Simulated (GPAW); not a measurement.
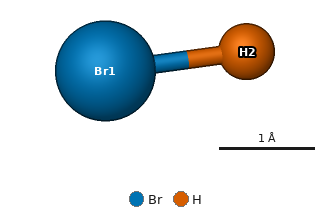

The structure (ball-and-stick view, seen at a tilt; atoms are numbered from 1 in the order of the input).

# Run report: HBr, property calculation

- system: HBr, SMILES Br
- method: LDA (PW92)/plane waves, RKS, scalar-relativistic datasets (GPAW 26.7.0)

The geometry comes from this level: UFF from SMILES.

Input file (calc.py)
```python
import numpy as np
from ase import Atoms
from ase.io import write
from ase.units import Debye
from gpaw import GPAW, PW
from gpaw.hybrids.eigenvalues import non_self_consistent_eigenvalues
from gpaw.hybrids.energy import non_self_consistent_energy
from rdkit import Chem
from rdkit.Chem import AllChem

rd = Chem.AddHs(Chem.MolFromSmiles('Br'))
AllChem.EmbedMolecule(rd, randomSeed=741)
AllChem.UFFOptimizeMolecule(rd)
atoms = Atoms([a.GetSymbol() for a in rd.GetAtoms()], positions=rd.GetConformer().GetPositions())
write('start.xyz', atoms)
atoms.set_cell([9.0, 9.0, 9.0])
atoms.center()

calc = GPAW(mode=PW(200), xc='LDA', maxiter=80, txt='BrH.txt')
atoms.calc = calc

energy = atoms.get_potential_energy()
print(f'Energy: {energy:.5f} eV')
forces = atoms.get_forces()
print('Forces (eV/Ang)')
for symbol, f in zip(atoms.symbols, forces):
    print(f'{symbol:2} {f[0]:9.4f} {f[1]:9.4f} {f[2]:9.4f}')
dipole = atoms.get_dipole_moment() / Debye
print(f'Dipole: {np.linalg.norm(dipole):.3f} D')

e_hybrid = non_self_consistent_energy(calc, 'HSE03').sum()
eig, vxc, vhyb = non_self_consistent_eigenvalues(calc, 'HSE03')
levels = eig - vxc + vhyb
print(f'Hybrid energy = {e_hybrid:.4f} eV')
print('Hybrid levels (eV):', levels[:, 0].round(3))
```

Run as:
```bash
python calc.py > calc.log
```

Log
```
Energy: -5.28844 eV
Forces (eV/Ang)
Br   -1.5990    0.0000    0.0000
H     1.5999   -0.0000    0.0000
Dipole: 0.981 D
IBZ(<points: 1, symmetries: 8>)
Occupied bands: 4
Transforming wave functions from IBZ to BZ: 0.001 seconds
Distributing wave functions and iFFT-ing to real space: 0.004 seconds
DFT energy: -5.28843821444691 eV
minus DFT-XC energy: 3.829790328073296 eV
Semi-local contribution: 498.229 eV (0.300 seconds)
Calculating EXX contributions: 0.023 seconds
Core-core contribution:           -594.391
Valence-core contribution:          -6.269
Valence-valence contribution:      -14.775
IBZ(<points: 1, symmetries: 8>)
Occupied bands: 4
Transforming wave functions from IBZ to BZ: 0.001 seconds
Distributing wave functions and iFFT-ing to real space: 0.004 seconds
Calculating eigenvalues:
  k-points: 1
  Bands: 0-4 (inclusive)
  Seconds: 0.016 (wave-function broadcasting: 0.002 seconds)
HSE06-eigenvalue shifts:
  min: -2.036 eV
  ave: -1.017 eV
  max: 0.345 eV
Hybrid energy = -118.6643 eV
Hybrid levels (eV): [[-22.105 -11.715  -8.243  -8.243  -1.53 ]]
```

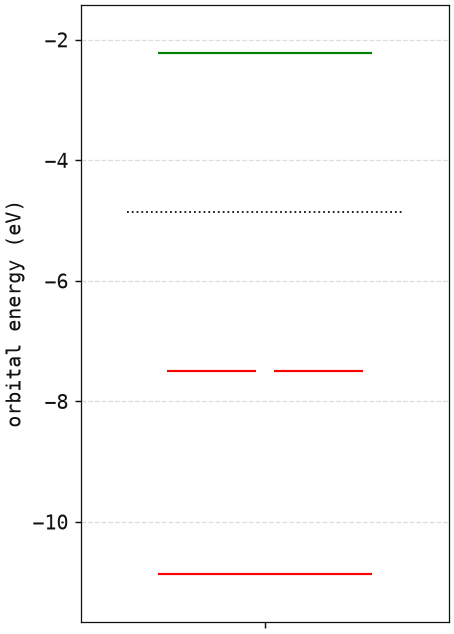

Orbital energies near the frontier; the dotted line parts filled from empty levels, and levels within 0.02 eV of each other stand side by side. Highest filled −7.50 eV, lowest empty −2.23 eV, 5.27 eV apart.

Results in brief

```tsv
quantity	value
outcome	converged
energy relative to the program's reference atoms	−5.2884 eV
largest force	1.600 eV/Å
HOMO	−7.50 eV
LUMO	−2.23 eV
dipole moment	0.98 D
hardware	1 thread of Arm Neoverse V2, 128 GiB of memory available, shared host
wall time	2.2 s
peak memory	0.2 GiB
```

Remarks

Settings chosen away from the usual ones: ecut set to 200 (from 520).
